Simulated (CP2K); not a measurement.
# AlSi2H5O (SMILES [SiH3][Al]1[O][SiH2]1) at AM1

Aim: the vertical singlet–triplet gap of AlSi2H5O at AM1, from 2 runs. 

The calculation is run with CP2K 2026.2.

3 further runs of the same task are left out: 3 set aside as unsound or not needed. Runs told in other sessions of the task aren't counted.

## (1) The system as given

AlSi2H5O has 9 atoms, charge 0, and is taken as a singlet. As SMILES, `[SiH3][Al]1[O][SiH2]1`. The coordinates come from a PBE0-D4/def2-TZVP relaxation.

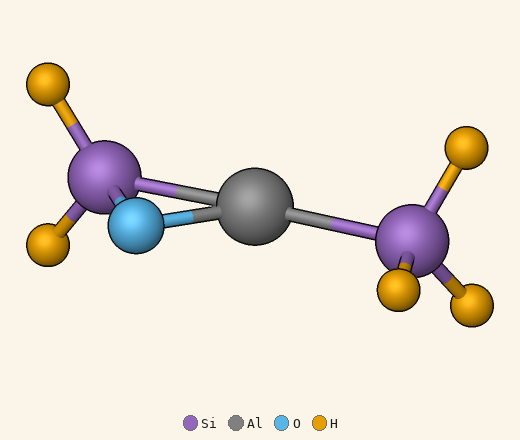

The structure, seen from a chosen angle (silicon purple, aluminium grey, oxygen blue, hydrogen amber).

## (2) A single-point energy at AM1

File qs.inp:

```
&FORCE_EVAL
  METHOD Quickstep
  &DFT
    &QS
      METHOD AM1
      EPS_DEFAULT 1.0E-10
      &SE
        &COULOMB
          CUTOFF [angstrom] 50
          RC_RANGE [angstrom] 0
        &END COULOMB
        &EXCHANGE
          CUTOFF [angstrom] 50
          RC_RANGE [angstrom] 0
        &END EXCHANGE
      &END SE
    &END QS
    &POISSON
      PERIODIC NONE
      POISSON_SOLVER ANALYTIC
    &END POISSON
    &SCF
      SCF_GUESS ATOMIC
      EPS_SCF 1.0E-06
      MAX_SCF 50
      &OT
        MINIMIZER DIIS
        PRECONDITIONER FULL_SINGLE_INVERSE
      &END OT
      &OUTER_SCF
        EPS_SCF 1.0E-06
        MAX_SCF 5
      &END OUTER_SCF
    &END SCF
    &PRINT
      &MOMENTS
        PERIODIC F
        REFERENCE COM
        MAX_MOMENT 1
      &END MOMENTS
      &MO_CUBES
        NLUMO 5
        NHOMO -1
        WRITE_CUBE F
      &END MO_CUBES
      &HIRSHFELD OFF
      &END HIRSHFELD
    &END PRINT
  &END DFT
  &SUBSYS
    &CELL
      ABC 15.2 18.2 17.2
      PERIODIC NONE
    &END CELL
    &COORD
      Si     7.132650    11.037700     6.919300
      Al     7.660650     9.171700     8.416800
      O      9.178250     8.355300     8.688300
      Si     8.264150     7.442900     9.774900
      H      6.021750    10.647300     6.009100
      H      6.685450    12.207000     7.724700
      H      8.312050    11.433400     6.103800
      H      8.188850     5.993000     9.441000
      H      8.714550     7.550600    11.190900
    &END COORD
  &END SUBSYS
&END FORCE_EVAL

&GLOBAL
  PROJECT qs
  RUN_TYPE ENERGY
  PRINT_LEVEL MEDIUM
&END GLOBAL
```

On the command line:

```bash
$ OMP_NUM_THREADS=1 cp2k.psmp -i qs.inp > qs.out 2>&1
```

Output:

```text
CP2K| version string:                                       CP2K version 2026.2
 CP2K| Input file name                                                    qs.inp

 GLOBAL| Basis set file name                                           BASIS_SET
 GLOBAL| Potential file name                                           POTENTIAL
 GLOBAL| Coordinate file name                                      __STD_INPUT__
 GLOBAL| Method name                                                        CP2K
 GLOBAL| Project name                                                         qs
 GLOBAL| Run type                                                         ENERGY
 GLOBAL| FFT library                                                       FFTW3
 GLOBAL| Diagonalization library                                       ScaLAPACK
 GLOBAL| Global print level                                               MEDIUM
 GLOBAL| Total number of message passing processes                             1
 GLOBAL| Number of threads for this process                                    1
 GLOBAL| CPU model name                                 Intel(R) Xeon(R) 6975P-C

 CELL| Volume [angstrom^3]:                                          4758.208000
 CELL| Vector a [angstrom]:      15.200     0.000     0.000   |a| =    15.200000
 CELL| Vector b [angstrom]:       0.000    18.200     0.000   |b| =    18.200000
 CELL| Vector c [angstrom]:       0.000     0.000    17.200   |c| =    17.200000
 CELL| Angle (b,c), alpha [degree]:                                    90.000000
 CELL| Angle (a,c), beta  [degree]:                                    90.000000
 CELL| Angle (a,b), gamma [degree]:                                    90.000000
 CELL| Numerically orthorhombic:                                             YES
 CELL| Periodicity                                                          NONE

 GENERATE|  Preliminary Number of Bonds generated:                             0
 GENERATE|  Achieved consistency in connectivity generation.

                                   2008 - 2015

 SEMIEMPIRICAL|                             Coulomb Integral cutoff/taper values
 SEMIEMPIRICAL| Cutoff [a.u.]                                             94.486
 SEMIEMPIRICAL| Taper  [a.u.]                                             94.486
 SEMIEMPIRICAL| Range  [a.u.]                                              0.000

 SEMIEMPIRICAL|                            Exchange Integral cutoff/taper values
 SEMIEMPIRICAL| Cutoff [a.u.]                                             94.486
 SEMIEMPIRICAL| Taper  [a.u.]                                             94.486
 SEMIEMPIRICAL| Range  [a.u.]                                              0.000

 ATOMIC KIND INFORMATION

  1. Atomic kind: Si                                    Number of atoms:       2

     Orbital Basis Set                                            Silicon_STO-6G

       Number of orbital shell sets:                                           2
       Number of orbital shells:                                               2
       Number of primitive Cartesian functions:                               12
       Number of Cartesian basis functions:                                    4
       Number of spherical basis functions:                                    4
       Norm type:                                                              2

     AE Potential information for                                        Silicon
       Gaussian exponent of the core charge distribution:               1.623245
       Electronic configuration (s p d ...):                       2   2   0   0

  2. Atomic kind: Al                                    Number of atoms:       1

     Orbital Basis Set                                          Aluminium_STO-6G

       Number of orbital shell sets:                                           2
       Number of orbital shells:                                               2
       Number of primitive Cartesian functions:                               12
       Number of Cartesian basis functions:                                    4
       Number of spherical basis functions:                                    4
       Norm type:                                                              2

     AE Potential information for                                      Aluminium
       Gaussian exponent of the core charge distribution:               1.436369
       Electronic configuration (s p d ...):                       2   1   0   0

  3. Atomic kind: O                                     Number of atoms:       1

     Orbital Basis Set                                             Oxygen_STO-6G

       Number of orbital shell sets:                                           2
       Number of orbital shells:                                               2
       Number of primitive Cartesian functions:                               12
       Number of Cartesian basis functions:                                    4
       Number of spherical basis functions:                                    4
       Norm type:                                                              2

     AE Potential information for                                         Oxygen
       Gaussian exponent of the core charge distribution:               3.753049
       Electronic configuration (s p d ...):                       2   4   0   0

  4. Atomic kind: H                                     Number of atoms:       5

     Orbital Basis Set                                           Hydrogen_STO-6G

       Number of orbital shell sets:                                           1
       Number of orbital shells:                                               1
       Number of primitive Cartesian functions:                                6
       Number of Cartesian basis functions:                                    1
       Number of spherical basis functions:                                    1
       Norm type:                                                              2

     AE Potential information for                                       Hydrogen
       Gaussian exponent of the core charge distribution:              12.500000
       Electronic configuration (s p d ...):                       1   0   0   0

 MOLECULE KIND INFORMATION

 All atoms are their own molecule, skipping detailed information

 TOTAL NUMBERS AND MAXIMUM NUMBERS

  Total number of            - Atomic kinds:                                   4
                             - Atoms:                                          9
                             - Shell sets:                                    13
                             - Shells:                                        13
                             - Primitive Cartesian functions:                 78
                             - Cartesian basis functions:                     21
                             - Spherical basis functions:                     21

  Maximum angular momentum of the orbital basis functions:                     1

 MODULE QUICKSTEP: ATOMIC COORDINATES IN ANGSTROM

   Atom Kind Element         X             Y             Z       Z(eff)     Mass
      1    1 Si   14      7.132650     11.037700      6.919300   4.0000  28.0855
      2    2 Al   13      7.660650      9.171700      8.416800   3.0000  26.9815
      3    3 O     8      9.178250      8.355300      8.688300   6.0000  15.9994
      4    1 Si   14      8.264150      7.442900      9.774900   4.0000  28.0855
      5    4 H     1      6.021750     10.647300      6.009100   1.0000   1.0079
      6    4 H     1      6.685450     12.207000      7.724700   1.0000   1.0079
      7    4 H     1      8.312050     11.433400      6.103800   1.0000   1.0079
      8    4 H     1      8.188850      5.993000      9.441000   1.0000   1.0079
      9    4 H     1      8.714550      7.550600     11.190900   1.0000   1.0079

 SCF PARAMETERS         Density guess:                                    ATOMIC
                        --------------------------------------------------------
                        max_scf:                                              50
                        max_scf_history:                                       0
                        max_diis:                                              4
                        --------------------------------------------------------
                        eps_scf:                                        1.00E-06
                        eps_scf_history:                                0.00E+00
                        eps_diis:                                       0.00E+00
                        eps_eigval:                                     1.00E-05
                        --------------------------------------------------------
                        level_shift [a.u.]:                             0.000000
                        --------------------------------------------------------
                        Outer loop SCF in use
                        No variables optimised in outer loop
                        eps_scf                                         1.00E-06
                        max_scf                                                5
                        No outer loop optimization
                        step_size                                       5.00E-01

 PW_GRID| Information for grid number                                          1
 PW_GRID| Cutoff [a.u.]                                                      1.0
 PW_GRID| spherical cutoff:                                                   NO
 PW_GRID|   Bounds   1             -7       7                Points:          15
 PW_GRID|   Bounds   2             -7       7                Points:          15
 PW_GRID|   Bounds   3             -7       7                Points:          15
 PW_GRID| Volume element (a.u.^3)   9.514         Volume (a.u.^3)     32109.9796
 PW_GRID| Grid span                                                    FULLSPACE

 POISSON| Solver                                                        ANALYTIC
 POISSON| Periodicity                                                       NONE

 Extrapolation method: initial_guess

 Number of electrons:                                                         22
 Number of occupied orbitals:                                                 11
 Number of molecular orbitals:                                                11

 Number of orbital functions:                                                 21
 Number of independent orbital functions:                                     21

 SCF WAVEFUNCTION OPTIMIZATION

  ----------------------------------- OT ---------------------------------------
  Minimizer      : DIIS                : direct inversion
                                         in the iterative subspace
                                         using   7 DIIS vectors
                                         safer DIIS on
  Preconditioner : FULL_SINGLE_INVERSE : inversion of
                                         H + eS - 2*(Sc)(c^T*H*c+const)(Sc)^T
  Precond_solver : DEFAULT
  stepsize       :    0.08000000                  energy_gap     :    0.08000000
  eps_taylor     :   0.10000E-15                  max_taylor     :             4
  ----------------------------------- OT ---------------------------------------

  Step     Update method      Time    Convergence         Total energy    Change
  ------------------------------------------------------------------------------
     1 OT DIIS     0.80E-01    0.0     0.31689187       -19.8682754578 -1.99E+01
     2 OT DIIS     0.80E-01    0.0     0.28587198       -20.5450793565 -6.77E-01
     3 OT DIIS     0.80E-01    0.0     0.16949454       -21.0925702379 -5.47E-01
     4 OT DIIS     0.80E-01    0.0     0.14283208       -21.4402423160 -3.48E-01
     5 OT DIIS     0.80E-01    0.0     0.08043001       -21.9306760563 -4.90E-01
     6 OT DIIS     0.80E-01    0.0     0.08054638       -22.0024067841 -7.17E-02
[... 42 lines of this table left out ...]
    49 OT DIIS     0.80E-01    0.0     0.00000384       -22.2164547240 -1.23E-09
    50 OT DIIS     0.80E-01    0.0     0.00000327       -22.2164547248 -7.54E-10

  Leaving inner SCF loop after reaching    50 steps.

  Core-core repulsion energy [eV]:                            966.34730914658735
  Core Hamiltonian energy [eV]:                              -935.21025933757699
  Two-electron integral energy [eV]:                        -1271.35505451319023
  Electronic energy [eV]:                                   -1570.88778659417221

  Total energy [eV]:                                         -604.54047744758486

  Atomic reference energy [eV]:                               604.23294052522954
  Heat of formation [kcal/mol]:                                -7.09197046994590

  outer SCF iter =    1 RMS gradient =   0.33E-05 energy =        -22.2164547248

  ----------------------------------- OT ---------------------------------------
  Minimizer      : DIIS                : direct inversion
                                         in the iterative subspace
                                         using   7 DIIS vectors
                                         safer DIIS on
  Preconditioner : FULL_SINGLE_INVERSE : inversion of
                                         H + eS - 2*(Sc)(c^T*H*c+const)(Sc)^T
  Precond_solver : DEFAULT
  stepsize       :    0.08000000                  energy_gap     :    0.08000000
  eps_taylor     :   0.10000E-15                  max_taylor     :             4
  ----------------------------------- OT ---------------------------------------

  Step     Update method      Time    Convergence         Total energy    Change
  ------------------------------------------------------------------------------
     1 OT DIIS     0.80E-01    0.0     0.00000402       -22.2164547252 -4.56E-10
     2 OT DIIS     0.80E-01    0.0     0.00000331       -22.2164547255 -2.71E-10
     3 OT DIIS     0.80E-01    0.0     0.00000155       -22.2164547261 -5.72E-10
     4 OT DIIS     0.80E-01    0.0     0.00000119       -22.2164547262 -1.26E-10
     5 OT DIIS     0.80E-01    0.0     0.00000075       -22.2164547263 -1.38E-10

  *** SCF run converged in     5 steps ***

  Core-core repulsion energy [eV]:                            966.34730914658735
  Core Hamiltonian energy [eV]:                              -935.20918009713205
  Two-electron integral energy [eV]:                        -1271.35721307914719
  Electronic energy [eV]:                                   -1570.88778663670564

  Total energy [eV]:                                         -604.54047749011841

  Atomic reference energy [eV]:                               604.23294052522954
  Heat of formation [kcal/mol]:                                -7.09197145079138

  outer SCF iter =    2 RMS gradient =   0.75E-06 energy =        -22.2164547263
  outer SCF loop converged in   2 iterations or   55 steps

 POPULATION ANALYSIS

  # Atom   Element   Kind        Atomic population                    Net charge
       1      Si        1                 3.373211                      0.626789
       4      Si        1                 3.193108                      0.806892
       2      Al        2                 3.165053                     -0.165053
       3      O         3                 6.538272                     -0.538272
       5      H         4                 1.128478                     -0.128478
       6      H         4                 1.128379                     -0.128379
       7      H         4                 1.130425                     -0.130425
       8      H         4                 1.171550                     -0.171550
       9      H         4                 1.171525                     -0.171525
 # Total charge                          22.000000                      0.000000

 SE_DIPOLE| Dipole type                                             non-periodic
 SE_DIPOLE| Moment [a.u.]           0.50991536      -0.09760002      -0.06729230
 SE_DIPOLE| Moment [Debye]          1.29607543      -0.24807448      -0.17103996
 SE_DIPOLE| Derivative [a.u.]       0.00000000       0.00000000       0.00000000

 *** WARNING in qs_scf_post_se.F:140 :: Printing of MO cube files not ***
 *** implemented for Semi-Empirical method.                           ***

 ENERGY| Total FORCE_EVAL ( QS ) energy [hartree]            -22.216454726335453

 MEMORY| Estimated peak process memory [MiB]                                 189

 -------------------------------------------------------------------------------
 ----                             MULTIGRID INFO                            ----
 -------------------------------------------------------------------------------
 total grid count     :          1806              cutoff [a.u.]            1.00

 -------------------------------------------------------------------------------
 -                                                                             -
 -                                T I M I N G                                  -
 -                                                                             -
 -------------------------------------------------------------------------------
 SUBROUTINE                       CALLS  ASD         SELF TIME        TOTAL TIME
                                MAXIMUM       AVERAGE  MAXIMUM  AVERAGE  MAXIMUM
 CP2K                                 1  1.0    0.004    0.004    0.374    0.374
 qs_energies                          1  2.0    0.000    0.000    0.364    0.364
 scf_env_do_scf                       1  3.0    0.000    0.000    0.360    0.360
 scf_env_do_scf_inner_loop           55  4.0    0.003    0.003    0.350    0.350
 qs_scf_new_mos                      55  5.0    0.000    0.000    0.318    0.318
 qs_scf_loop_do_ot                   55  6.0    0.000    0.000    0.317    0.317
 ot_scf_mini                         55  7.0    0.000    0.000    0.302    0.302
 dbcsr_multiply_generic            1122 10.2    0.016    0.016    0.269    0.269
 ot_mini                             55  8.0    0.000    0.000    0.195    0.195
 qs_ot_get_derivative                55  9.0    0.000    0.000    0.166    0.166
 make_m2s                          2244 11.2    0.009    0.009    0.131    0.131
 qs_ot_get_derivative_diag           49 10.0    0.001    0.001    0.122    0.122
 make_images                       2244 12.2    0.018    0.018    0.082    0.082
 qs_ot_get_p                         57  7.9    0.000    0.000    0.082    0.082
 multiply_cannon                   1122 11.2    0.033    0.033    0.064    0.064
 -------------------------------------------------------------------------------

 -------------------------------------------------------------------------------
```

It took 1.3 s on 1 thread of Intel Xeon 6975P-C (Granite Rapids), shared host; peak memory 0.19 GiB.

(Part 1 of 2 ends here.)
